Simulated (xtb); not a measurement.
# CH7BrO2Si2 (SMILES CO[SiH](Br)[SiH2]O) at GFN1-xTB

What is the solvation energy at fixed shape (GBSA, toluene) of CH7BrO2Si2 at GFN1-xTB? 

Program for the calculation: xtb 6.7.1 later snapshot.

5 further runs of the same task are left out: 2 that didn't finish, 3 set aside as unsound or not needed.

## (1) The molecule

The species is CH7BrO2Si2 (13 atoms), meant as a singlet with charge 0. SMILES: `CO[SiH](Br)[SiH2]O`. Geometry: optimised at GFN2-xTB. This is one conformer, not always the lowest.

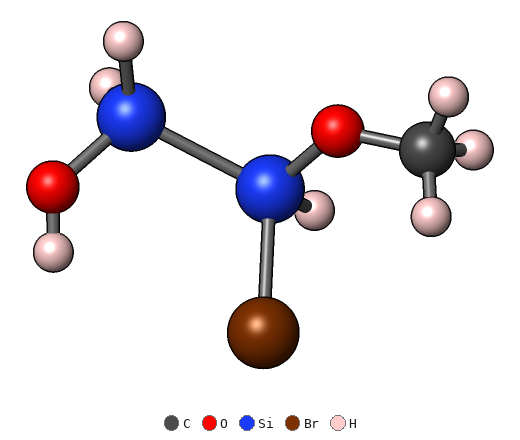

The structure, seen from a chosen angle (carbon dark grey, oxygen red, silicon blue, bromine brown, hydrogen pink).

## (2) Energy and forces at GFN1-xTB

struc.tmol reads:

```
$coord
      1.636049289656     -4.271555829365      1.353932076511  c
      1.421187429286     -1.685484525076      0.878930517825  o
     -0.265034088979     -0.215768928910     -1.192946307954  si
     -4.292229433169     -1.538331551752     -0.741282866907  br
      0.157130727263      3.989589794310     -0.292057172561  si
     -2.579532851898      5.257180284186      0.225746682848  o
      2.455850277041     -5.241212098433     -0.272309534559  h
     -0.215957901522     -5.091961529110      1.753098925815  h
      2.860837482810     -4.519790253096      2.989319962023  h
      0.191089105722     -1.226677919278     -3.736064137430  h
      1.280440627524      5.167229320654     -2.538601384039  h
      1.562047614616      4.633230512357      1.983702204803  h
     -4.173138892795      4.677582384502     -0.383330944380  h
$end
```

The run is started by

```sh
$ xtb struc.tmol --grad --json --gfn 1 --parallel 1 > run.log
```

Output:

```text
* xtb version 6.7.1
[...]
          :  # basis functions                  56          :
[...]
          :  # electrons                        38          :
[...]
          :  Hamiltonian                  GFN1-xTB          :
[...]
          :  net charge                          0          :
          :  unpaired electrons                  0          :
[...]
   *** convergence criteria satisfied after 12 iterations ***
[...]
         ::                     SUMMARY                     ::
         :::::::::::::::::::::::::::::::::::::::::::::::::::::
         :: total energy             -23.086252314510 Eh    ::
         :: gradient norm              0.034026617096 Eh/a0 ::
         :: HOMO-LUMO gap              4.567538037451 eV    ::
         ::.................................................::
         :: SCC energy               -23.248568440755 Eh    ::
         :: -> electrostatic           0.069329464579 Eh    ::
         :: repulsion energy           0.167906881448 Eh    ::
         :: dispersion energy         -0.005590568468 Eh    ::
         :: halogen bond corr.        -0.000000186734 Eh    ::
         :: add. restraining           0.000000000000 Eh    ::
         :: total charge              -0.000000000000 e     ::
         :::::::::::::::::::::::::::::::::::::::::::::::::::::
[...]
        19        2.0000           -0.3901406             -10.6163 (HOMO)
        20                         -0.2222866              -6.0487 (LUMO)
[...]
     #   Z sym  total        # sym  WBO       # sym  WBO       # sym  WBO
 ---------------------------------------------------------------------------
     1   6      3.908 --     9      0.986     7      0.986     8      0.982
                             2      0.916
     2   8      2.337 --     3      1.328     1      0.916
     3  14      4.608 --     2      1.328     4      1.272     5      0.950
                            10      0.917
     4  35      1.387 --     3      1.272
     5  14      4.350 --     6      1.400     3      0.950    11      0.922
                            12      0.920
     6   8      2.261 --     5      1.400    13      0.827
     7   1      1.009 --     1      0.986
     8   1      1.014 --     1      0.982
     9   1      1.017 --     1      0.986
    10   1      0.989 --     3      0.917
[...]
          | TOTAL ENERGY              -23.086252314510 Eh   |
          | GRADIENT NORM               0.034026617096 Eh/α |
          | HOMO-LUMO GAP               4.567538037451 eV   |
           -------------------------------------------------
[...]
```

Standard error:

```text
normal termination of xtb
```

It took 0.039 s on 1 thread of Arm Neoverse V1, shared host.

## (3) Energy and forces at GFN1-xTB (GBSA toluene)

struc.tmol is that of step 2.

The run is started by

```sh
$ xtb struc.tmol --cma --chrg 0 --gbsa toluene --grad --gfn1 > struc.out 2> xtb.err
```

Output:

```text
* xtb version 6.7.1
[...]
[WARNING] Please study the warnings concerning your input carefully
-1- prog_main_parseArguments: The use of '--gfn1' is discouraged, please use '--gfn 1' next time
########################################################################
[...]
      * Solvation model:               GBSA
        Solvent                        toluene
[...]
        Solvent mass                       9.2140E+01 g/mol
[...]
          :  # basis functions                  56          :
[...]
          :  # electrons                        38          :
[...]
          :  Hamiltonian                  GFN1-xTB          :
[...]
          :  net charge                          0          :
          :  unpaired electrons                  0          :
[...]
   *** convergence criteria satisfied after 12 iterations ***
[...]
         ::                     SUMMARY                     ::
         :::::::::::::::::::::::::::::::::::::::::::::::::::::
         :: total energy             -23.097629958319 Eh    ::
         :: w/o Gsasa/hb/shift       -23.091890883560 Eh    ::
         :: gradient norm              0.035479220847 Eh/a0 ::
         :: HOMO-LUMO gap              4.568958076042 eV    ::
         ::.................................................::
         :: SCC energy               -23.259946084565 Eh    ::
         :: -> electrostatic           0.072670791662 Eh    ::
         :: -> Gsolv                  -0.011691432010 Eh    ::
         ::    -> Gelec               -0.005952357251 Eh    ::
         ::    -> Gsasa               -0.009967847755 Eh    ::
         ::    -> Ghb                  0.000000000000 Eh    ::
         ::    -> Gshift               0.004228772997 Eh    ::
         :: repulsion energy           0.167906881448 Eh    ::
         :: dispersion energy         -0.005590568468 Eh    ::
         :: halogen bond corr.        -0.000000186734 Eh    ::
[...]
        19        2.0000           -0.3958862             -10.7726 (HOMO)
        20                         -0.2279801              -6.2037 (LUMO)
[...]
     #   Z sym  total        # sym  WBO       # sym  WBO       # sym  WBO
 ---------------------------------------------------------------------------
     1   6      3.901 --     9      0.986     7      0.985     8      0.982
                             2      0.908
     2   8      2.330 --     3      1.330     1      0.908
     3  14      4.616 --     2      1.330     4      1.280     5      0.952
                            10      0.917
     4  35      1.395 --     3      1.280
     5  14      4.358 --     6      1.402     3      0.952    11      0.924
                            12      0.921
     6   8      2.252 --     5      1.402    13      0.816
     7   1      1.008 --     1      0.985
     8   1      1.013 --     1      0.982
     9   1      1.016 --     1      0.986
    10   1      0.989 --     3      0.917
[...]
          | TOTAL ENERGY              -23.097629958319 Eh   |
          | GRADIENT NORM               0.035479220847 Eh/α |
          | HOMO-LUMO GAP               4.568958076042 eV   |
           -------------------------------------------------
[...]
```

Standard error:

```text
normal termination of xtb
```

Run time: 0.039 s. Hardware: 1 thread of Arm Neoverse V1, shared host.

## (4) Outcome

Level: GFN1-xTB.

| quantity | value |
| --- | --- |
| gas phase: total energy | -23.08625 Eh |
| gas phase: dipole moment | 1.78 D |
| gas phase: HOMO energy | -10.62 eV |
| gas phase: LUMO energy | -6.05 eV |
| gas phase: HOMO–LUMO gap | 4.57 eV |
| gas phase: dispersion energy | -14.68 kJ/mol |
| gas phase: largest force on an atom | 0.942 eV/Å |
| GBSA, toluene: total energy | -23.09763 Eh |
| GBSA, toluene: dipole moment | 2.00 D |
| GBSA, toluene: HOMO energy | -10.77 eV |
| GBSA, toluene: LUMO energy | -6.20 eV |
| GBSA, toluene: HOMO–LUMO gap | 4.57 eV |
| GBSA, toluene: dispersion energy | -14.68 kJ/mol |
| GBSA, toluene: solvent term in the energy | -30.7 kJ/mol |
| GBSA, toluene: largest force on an atom | 1.073 eV/Å |
| energy change from gas to solvent at fixed shape | -0.310 eV |

The solvent model (GBSA, toluene) lowers the energy by 0.31 eV (−29.9 kJ/mol) at the same shape. The largest force (GBSA, toluene) is 1.07 eV/Å: the shape isn't a stationary point for this species at this level. The largest force (gas phase) is 0.94 eV/Å: the shape isn't a stationary point for this species at this level.
